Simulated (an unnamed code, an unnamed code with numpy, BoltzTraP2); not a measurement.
## What limits the mobility in GeBr2 (invented, CdI2 type)

Aim: how strongly do carriers in GeBr2 (invented, CdI2 type) couple to the lattice, and what mobility can be expected? The cell was relaxed beforehand at this level; its volume lies 1.4 % over that of the starting entry.

Main program and level: unnamed code; DFT LDA, scalar-relativistic, plane waves, PAW.

## (1) Set-up

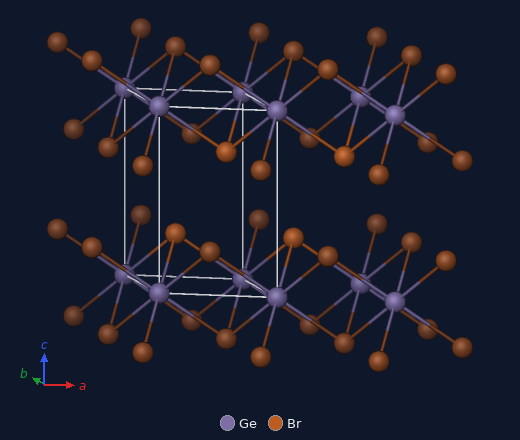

The cell as given, slightly off an axis (germanium purple, bromine orange). 2×1×1 cells are drawn. Some periodic images of atoms are drawn too.

Coordinates:

```cif
data_structure
_symmetry_space_group_name_H-M 'P-3m1'
_symmetry_Int_Tables_number 164
_cell_length_a 3.9210
_cell_length_b 3.9210
_cell_length_c 6.1099
_cell_angle_alpha 90.000
_cell_angle_beta 90.000
_cell_angle_gamma 120.000
_cell_volume 81.35
loop_
_atom_site_label
_atom_site_type_symbol
_atom_site_symmetry_multiplicity
_atom_site_Wyckoff_symbol
_atom_site_fract_x
_atom_site_fract_y
_atom_site_fract_z
_atom_site_occupancy
Ge1 Ge 1 a 0.00000 0.00000 0.00000 1
Br1 Br 2 d 0.33333 0.66667 0.26129 1
```

## (2) Tight relaxation

The runs that follow take small differences, which need a base closer to rest than an ordinary relaxation gives.

Input file input.yaml:

```yaml
crystal:
  lattice:
    - [3.9209652486, 2.975e-07, 0.0]
    - [-1.960482882, 3.3956553638, 0.0]
    - [0.0, 0.0, 6.1098990797]
  atoms:
    - { symbol: Ge, position: [0.0, 0.0, 0.0] }
    - { symbol: Br, position: [0.3333333333, 0.6666666667, 0.2612869179] }
    - { symbol: Br, position: [0.6666666667, 0.3333333333, 0.7387130821] }
kpoints:
  mp_grid: { grid: [9, 9, 6] }
hamiltonian:
  xc: lda
scf:
  occupations: { method: fixed }
output:
  forces: true
  stress: true
  eigenvalues: true
relax:
  adjacent_minimum: "off"
  f_tol: 0.001
  max_steps: 60
  cell: { stress_tol: 0.01 }
```

Run with:

```sh
dft run input.yaml --threads 2 --pin off --max-ram 5120MiB --backend cpu --events-out ev --progress --plain --runs-dir out
```

Numbers of over 12 decimals in the logs are rounded to 6 here.

The program printed:

```text
Engine: dft, aarch64-unknown-linux-gnu
Pseudopotentials: kind: paw
Pseudopotential: Ge, paw, valence charge 14, recommended cutoff 420 eV (normal), Ge.paw
Pseudopotential: Br, paw, valence charge 7, recommended cutoff 420 eV (normal), Br.paw
Functional definition: SPW92
  exchange = slater_x
  correlation = pw_c
Crystal: 3 atoms, lattice volume = 81.349 Å³
Basis set: ecut = 420 eV, 1617 PW (Γ)
[...]
F+E_penalty+E_count = -9605.03341258 eV   max|allowed force component| = 2.723e-4 eV/Å   (the final SCF, on the basis selected at the relaxed cell)
  cell:  # Å, volume = 81.3812 Å³
    - [3.921209, 2.975516377693965e-7, 0]
    - [-1.960605, 3.395866, 0]
    - [0, 0, 6.111582]
  atoms:
    - { symbol: Ge, position: [0, 0, 0] }
    - { symbol: Br, position: [0.333333, 0.666667, 0.261158] }
    - { symbol: Br, position: [0.666667, 0.333333, 0.738842] }
[key lines of the parts left out:]
SCF converged after 6 iterations
Free energy (F): -9605.033413 eV
Fermi energy:    4.378497 eV
P = ⅓ Tr σ = 0.0014 GPa (0.014 kbar)
```

The job ended after 10 s (2 threads of Arm Neoverse V2, shared host; peak memory 0.38 GiB).

Little changed from the start: no atom moved by 0.005 Å and no cell edge by 0.1 %.

Numbers from this step:

```
free energy                         : -9605.0334 eV
pressure                            : 0.001408 GPa
energy per atom                     : -3201.6778 eV
volume per atom                     : 27.13 Å³
VBM k                               : 0, 0, -0.5
CBM k                               : 0, 0, -0.5
gap on the ground-state mesh        : 1.855 eV
direct gap on the ground-state mesh : 1.855 eV
```

## (3) Effective masses

The curvature is taken from levels at small steps around each extremum, in 13 directions and at two step lengths.

Input file input.yaml:

```yaml
crystal:
  lattice:
    - [3.9212086955, 2.976e-07, 0.0]
    - [-1.9606046054, 3.3958661951, 0.0]
    - [0.0, 0.0, 6.111582158]
  atoms:
    - { symbol: Ge, position: [0.0, 0.0, 0.0] }
    - { symbol: Br, position: [0.3333333333, 0.6666666667, 0.2611577138] }
    - { symbol: Br, position: [0.6666666667, 0.3333333333, 0.7388422862] }
kpoints:
  mp_grid: { grid: [9, 9, 6] }
hamiltonian:
  xc: lda
scf:
  occupations: { method: gaussian, width: 0.01 }
  n_extra_bands: 9
output:
  eigenvalues: true
  eigenstates:
    kpoints:
      - [0.0, 0.0, -0.5]
      - [0.004992638, -0.002496319, -0.5]
      - [0.0, 0.004323751, -0.5]
      - [0.0, 0.0, -0.492218492]
      - [0.003530328, 0.001292189, -0.5]
      - [0.003530328, -0.004822518, -0.5]
      - [0.003530328, -0.001765164, -0.494497643]
      - [0.003530328, -0.001765164, -0.505502357]
      [... 204 more points cut here ...]
checkpoint:
  read: start.run
  write: ck
  compress: false
  write_wavefunctions: false
  write_every: 100000
```

The program printed:

```text
[...]
Crystal: 3 atoms, lattice volume = 81.381 Å³
Basis set: ecut = 420 eV, 1617 PW (Γ)
Bands: 23, of which v1, the nominal top of the filled ones, is band 14 counted from 1 (13 counted from 0)
Symmetry: 12 space group operations
[...]
k-points: 62 of 486
[...]
--- Band table (eV; the first three rows and the last of 62) ---
  k-point 0: bands = [... 10 lower, 2.6600, 2.6600, 2.9397, 2.9846, 6.5779, 7.7629, 7.7629, 11.7245, ... 5 higher]
  k-point 1: bands = [... 10 lower, 2.5807, 2.7331, 2.7331, 3.6398, 6.5015, 7.7093, 7.7093, 11.8332, ... 5 higher]
  k-point 2: bands = [... 10 lower, 2.5349, 2.7999, 2.7999, 4.1646, 6.3316, 7.6059, 7.6059, 11.7328, ... 5 higher]
  k-point 61: bands = [... 10 lower, 0.4352, 2.7750, 2.7750, 4.3415, 7.7316, 7.7316, 8.7429, 12.3117, ... 5 higher]
[key lines of the parts left out:]
SCF converged after 3 iterations
Free energy (F): -9605.033413 eV
Fermi energy:    5.305815 eV
```

Run time: 8.8 s. Hardware: 2 threads; peak memory 0.42 GiB.

Numbers from this step:

```
gap                             : 1.855 eV
least direct gap at the extrema : 1.855 eV
```

Principal masses from central differences at 0.008 and 0.03 1/Å; none where several bands meet, where no mass tensor could be fitted or where the gap at the point is too small for a parabola. Band extrema:

```tsv
band	point	k1	k2	k3	valleys in the zone	degeneracy	E - E_VBM (eV)	direct gap there (eV)	m1 (m_e)	m2 (m_e)	m3 (m_e)	DOS mass of one valley (m_e)	conductivity mass (m_e)	non-parabolicity (1/eV)
conduction	A	0	0	-0.5	1	1	1.855	1.855	0.234	0.234	0.975	0.377	0.313	-
conduction	M	0	-0.5	0	3	1	2.712	3.356	-	-	-	-	-	-
valence	A	0	0	-0.5	1	1	0	1.855	0.491	4.23	4.23	2.06	1.19	-
valence	H	0.3333	0.3333	-0.5	2	1	-0.0369	3.39	0.542	0.796	0.796	0.7	0.688	-
```

The refined gap is 1.855 eV, within a few meV of the value on the ground-state mesh.

## (4) Deformation potentials

Levels of different cells share no zero. Differences between bands need none; single edges are taken against the potential at the nuclei and a deep semicore band.

This step: DFT LDA, scalar-relativistic, plane waves, PAW (unnamed code with numpy post-processing).

This step gave:

| Quantity | Value |
| --- | --- |
| conduction volume potential | -1.591 eV, from the deepest semicore band |
| valence volume potential | -4.145 eV, from the deepest semicore band |
| longitudinal constants | 50.8, 50.8, 26.5 GPa, along x, y and z of the run's Cartesian frame, ions relaxed |
| modulus for uniform scaling (Voigt) | 23 GPa |
| bulk modulus | 20.6 GPa |
| volume deformation potential of the gap | 2.554 eV, dE_gap/dlnV |
| pressure coefficient of the gap | -150.5 meV/GPa |

Central differences at +-0.005; hydro per unit volume strain; mean over a degenerate set; potential at the nuclei: smooth potential under a Gaussian of 0.2 Å, mean over atoms; neither reference gives absolute potentials. Deformation, by row:

```tsv
strain	band	point	kx (Å⁻¹)	ky (Å⁻¹)	kz (Å⁻¹)	dE/d(strain), from the electrostatic potential at the nuclei (eV)	the same from the deepest semicore band (eV)	lowest branch less the mean (eV)	highest branch less the mean (eV)
hydro	conduction	A	0	0	-0.514	-2.771	-1.591	-	-
hydro	valence	A	0	0	-0.514	-5.326	-4.145	-	-
xx	conduction	A	0	0	-0.514	-4.437	-3.035	-	-
xx	valence	A	0	0	-0.514	-6.301	-4.899	-	-
zz	conduction	A	0	0	-0.514	0.529	1.242	-	-
zz	valence	A	0	0	-0.514	-3.443	-2.73	-	-
```

One per cent more volume, by uniform scaling, moves the gap of 1.85 eV by +26 meV.

## (5) Linear response at Γ

Polar scattering is set by the two dielectric constants and the longitudinal optical modes, which linear response at the zone centre gives.

This step: DFT LDA, scalar-relativistic, plane waves, PAW (unnamed code).

input.yaml, the sections that differ from step 3:

```yaml
scf:
  occupations: { method: fixed }
output:
  eigenvalues: true
phonons:
  method: dfpt
  dielectric: true
  rigid_motions: translations
# crystal, kpoints, hamiltonian: as in step 3
# checkpoint: removed
```

The program printed:

```text
[...]
Crystal: 3 atoms, lattice volume = 81.381 Å³
Basis set: ecut = 420 eV, 1617 PW (Γ), exchange–correlation on 54×54×90 points (8 copies of the dense FFT grid, shifted against one another)
Bands: 18, of which v1, the nominal top of the filled ones, is band 14 counted from 1 (13 counted from 0)
[... 1 set-up line as in the run before ...]
k-points: 140 of 486 (irreducible under 2 space group operations, time reversal used)
[...]
optical modes at Γ + LO–TO along q̂ = [1.0000, 0.0000, 0.0000]:
      ω (cm⁻¹)  modes    IR ((D/Å)²/amu)
[...]
optical modes at Γ + LO–TO along q̂ = [0.0000, 1.0000, 0.0000]:
      ω (cm⁻¹)  modes    IR ((D/Å)²/amu)
[...]
optical modes at Γ + LO–TO along q̂ = [0.0000, 0.0000, 1.0000]:
      ω (cm⁻¹)  modes    IR ((D/Å)²/amu)
         77.45      2            17.6438
        111.35      2             0.0000
        138.14      1             0.0000
        216.75      1             1.3208
[key lines of the parts left out:]
SCF converged after 10 iterations
Free energy (F): -9605.033409 eV
Fermi energy:    4.378496 eV
```

Wall time 2.3 min (2 threads); peak memory 1 GiB.

Numbers from this step:

```yaml
point_group: -3m
```

ε∞:

```
7.29 0.00 0.00
0.00 7.29 0.00
0.00 0.00 5.08
```

ε₀ (ions relaxed, fixed cell):

```
45.84  0.00  0.00
 0.00 45.84  0.00
 0.00  0.00  5.94
```

Born charge (rows field, columns displacement) (e), principal values of the symmetric part by kind of site:

```tsv
atom	atoms with these values	low	middle	high	mean
Ge1	1	1.69	4.37	4.37	3.48
Br2	2	-2.18	-2.18	-0.85	-1.74
```

In full for Ge1:

```
4.37 0.00 0.00
0.00 4.37 0.00
0.00 0.00 1.69
```

Transverse modes. Lines of the infrared spectrum (strongest = 100):

```tsv
position (cm⁻¹)	label	IR intensity ((D/A)^2/amu), degenerate modes summed, relative
77	Eu	100
111	Eg	0.0
138	A1g	0.0
200	A2u	7.5
```

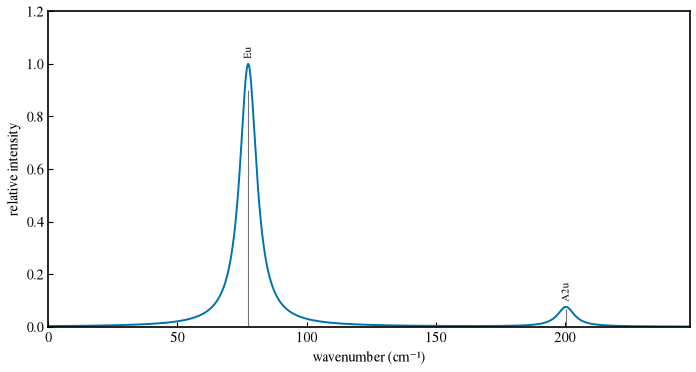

The infrared spectrum, broadened with Lorentzians of width 8 cm⁻¹; bars mark the lines.

No LO-TO term; unit eigenvectors of the mass-weighted matrix. The modes at Γ (shares of kinetic energy by element, %):

```tsv
mode	frequency (cm⁻¹)	symmetry	Ge %	Br %
1	0.0	-	31	69
2	0.0	-	31	69
3	0.0	-	31	69
4	77.4	Eu	69	31
5	77.4	Eu	69	31
6	111.4	Eg	0	100
7	111.4	Eg	0	100
8	138.1	A1g	0	100
9	200.4	A2u	69	31
```

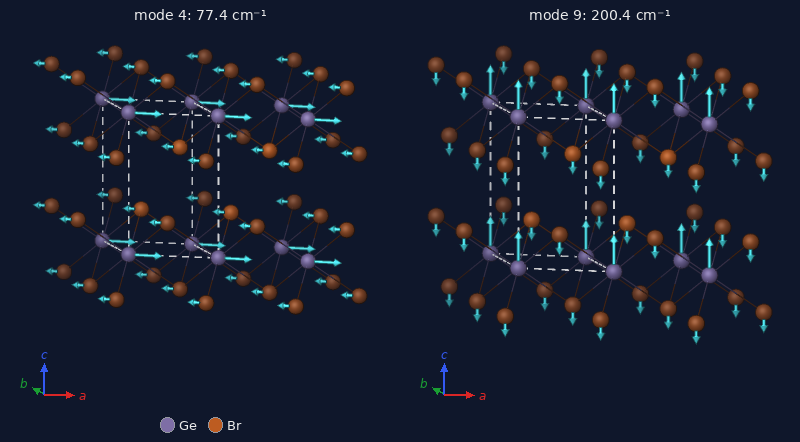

Displacement patterns of modes 4 and 9 at Γ; arrows are exaggerated. 2×1×1 cells are drawn. Some periodic images of atoms are drawn too.

The ions raise the dielectric constant from 6.55 to 32.5, as means over the axes. At Γ itself the modes leave out the LO-TO term; with it the longitudinal polar modes lie above their transverse partners.

## (6) Polaron and mobility models

The masses and dielectric data now enter closed formulas: Feynman's polaron for polar coupling, and, with the potentials and the stiffness, relaxation times for acoustic, polar and impurity scattering.

This step: DFT LDA, scalar-relativistic, plane waves, PAW (unnamed code with numpy post-processing).

Numbers from this step:

```
electron hydrogenic level : 4.03 meV, effective-mass donor or acceptor, conductivity mass and static constant
electron bohr radius      : 54.9 Å
hole hydrogenic level     : 15.4 meV, effective-mass donor or acceptor, conductivity mass and static constant
hole bohr radius          : 14.4 Å
Wannier exciton binding   : 78.6, 3.19 meV, with eps_inf and with eps_static
```

Parabolic valleys; elastic rates added, polar scattering with in-scattering (Rode's ladder). Electrons at 300 K, model:

```tsv
n = N_ionised (cm^-3)	mobility (cm²/Vs)	|S| (uV/K)	conductivity (S/cm)	power factor (uW/cm K²)
1.00e15	75.2	954	0.012	0.011
1.00e16	75.1	756	0.12	0.0687
1.00e17	74.7	558	1.2	0.373
1.00e18	72.9	365	11.7	1.55
1.00e19	73.5	189	118	4.22
1.00e20	112	58	1790	6.07
```

Isotropic Froehlich model, one effective LO mode; binding, v, w, mass and radius near 0 K, while the mobility takes v and w at 300 K. Polarons, by row:

```tsv
carrier	Froehlich alpha	alpha hw (meV)	Feynman binding energy (meV)	v	w	model mass v²/w² (band masses)	radius (Å)	Hellwarth mobility at 300 K (cm²/Vs)
electron	1.74	43.6	44.9	3.16	2.71	1.36	38.1	50.6
hole	4.08	102	109	3.66	2.29	2.56	9.97	3.4
```

300 K, model. Table of mobility, electron, mobility by carriers:

```tsv
carriers (cm^-3)	mobility, electron, mobility (cm²/Vs)
1.0e15	75.2
1.0e16	75.1
1.0e17	74.7
1.0e18	72.9
1.0e19	73.5
1.0e20	112
```

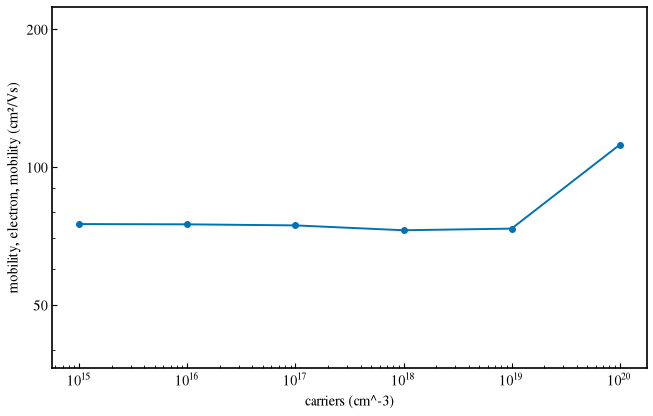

Mobility, electron, mobility against carriers.

Models at n = N_ionised = 1e16 cm^-3; no intervalley or optical deformation scattering. Table of electron mobility by temperature; values in cm²/Vs:

```tsv
temperature (K)	Hellwarth polaron	acoustic	polar optical	impurity	total
100	210	73900	752	1.1e5	725
150	102	40300	237	1.7e5	234
200	72	26200	132	2.4e5	131
300	50.6	14200	75.6	4.1e5	75.1
400	41.8	9250	58.4	5.9e5	57.9
500	36.8	6620	49.9	7.9e5	49.4
700	31	4000	41.1	1.2e6	40.5
```

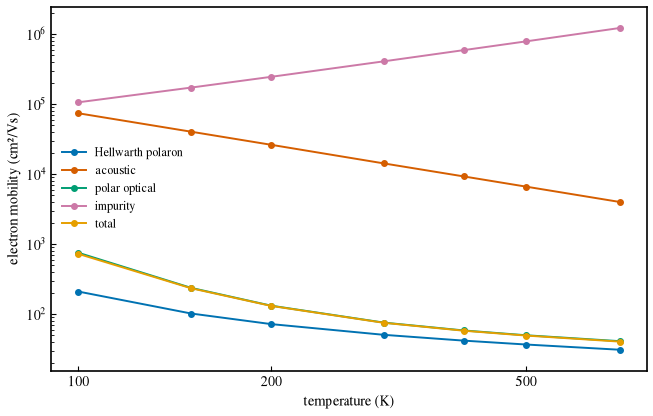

Electron mobility, plotted against temperature.

Models at n = N_ionised = 1e16 cm^-3; no intervalley or optical deformation scattering. Hole mobility, Hellwarth polaron against temperature:

```tsv
temperature (K)	hole mobility, Hellwarth polaron (cm²/Vs)
100	12.4
150	6.07
200	4.45
300	3.4
400	3
500	2.77
700	2.49
```

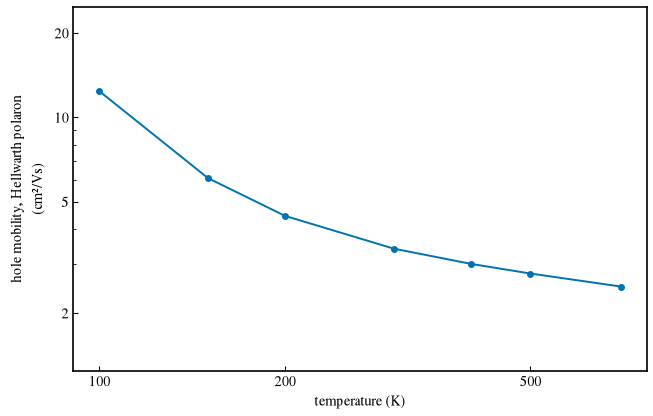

Hole mobility, Hellwarth polaron, plotted against temperature.

Formulas: α = (e²/4πε₀ħ)(1/ε∞ − 1/ε₀)√(m/2ħω) with the density-of-states mass of one valley; Feynman's variational v and w at temperature (Ōsaka), with Hellwarth's mobility on the conductivity mass; acoustic rate ∝ D² kT g(E)/C; Brooks–Herring impurities; elastic rates added at each energy, and the polar term solved with its in-scattering on Rode's ladder of energies E ± ħω; hydrogenic level 13.6 eV · m/ε₀² on the conductivity mass. The relaxation-time rows were computed again from the same inputs, since a first pass had left out the in-scattering and read low.

The models took:

| Item | Value |
| --- | --- |
| masses from | DFT LDA, scalar-relativistic, plane waves, PAW  |
| coupling from | DFT LDA, scalar-relativistic, plane waves, PAW  |
| ε∞ | 6.555  |
| ε static | 32.54  |
| LO energy | 25.01 meV, effective (Hellwarth-Biaggio B) |
| longitudinal modulus | 42.7 GPa |
| potential reference | deepest semicore band  |
| electron DOS mass | 0.377 m_e, one valley and band |
| electron conductivity mass | 0.313 m_e |
| electron valleys or bands | 1  |
| electron deformation potential | 1.59 eV (0.5 at least) |
| hole DOS mass | 2.06 m_e, one valley and band |
| hole conductivity mass | 1.19 m_e |
| hole valleys or bands | 1  |

## (7) What came out

```yaml
electron_polaron: α = 1.74, binding 44.9 meV, Hellwarth mobility (polar modes) 50.6 cm²/Vs at 300 K
hole_polaron: α = 4.08, binding 109 meV, Hellwarth mobility (polar modes) 3.4 cm²/Vs at 300 K
electron_mobility_model_300_k_1e17_cm_minus3: 74.7 cm²/Vs
electron_hydrogenic_level: 4.03 meV, effective-mass donor or acceptor, conductivity mass and static constant
electron_bohr_radius: 54.9 Å
hole_hydrogenic_level: 15.4 meV, effective-mass donor or acceptor, conductivity mass and static constant
hole_bohr_radius: 14.4 Å
wannier_exciton_binding: 78.6, 3.19 meV, with eps_inf and with eps_static
```

What this shows: The relaxation-time mobilities include in-scattering, computed again from the inputs after a first pass without it. Both carriers couple with intermediate strength, and form large polarons of raised mass. No relaxation-time mobility is given for the hole: its polar coupling is too strong for a scattering picture. The continuum model cannot tell whether a carrier traps itself on a few atoms, as holes do in many halides and oxides. Two models stand side by side: the polaron model dresses the carrier and counts polar modes alone, while the relaxation-time model keeps the bare mass and adds acoustic and impurity scattering, so their mobilities need not agree. Hellwarth's formula also reads low where kT is well under the phonon energy, by about 3kT/2ħω. For electrons at 300 K and 1e16 cm⁻³ the polar optical scattering limits the model's mobility. The pressure coefficient in the table follows from the strain along each axis, since pressure strains this cell unevenly. The masses differ strongly by direction, which one averaged mobility hides. These are closed-form models on parabolic, isotropic bands, good for trends. They leave out intervalley, optical deformation and piezoelectric scattering, so where polar coupling is weak the mobilities can be several times too high, for holes up to ten times. Semilocal functionals usually give gaps that are too small, and light masses that are too light along with them. Spin–orbit coupling is left out, which can shift and split bands of the heavier elements. The structure was built on a prototype and is not known to exist; its stability against other structures was not tested. If the crystal is layered, the relaxed spacing and all that follows from it lack the dispersion forces that bind the layers. Below cubic symmetry pressure strains the axes unequally, so the pressure coefficient is built from the potentials along the axes and differs from −a/B.

[Launcher and loader lines and one remark on files are left out of these logs.]

[Logs are printed without paths, hosts, clocks, repeated set-up lines and the standing remarks that a program may print on its own settings, such as how far it seeks lower states.]

[Hosts, paths, dates, database ids (printed as entryN), source tags and the programs' standing remarks are cut or masked in the printed files.]
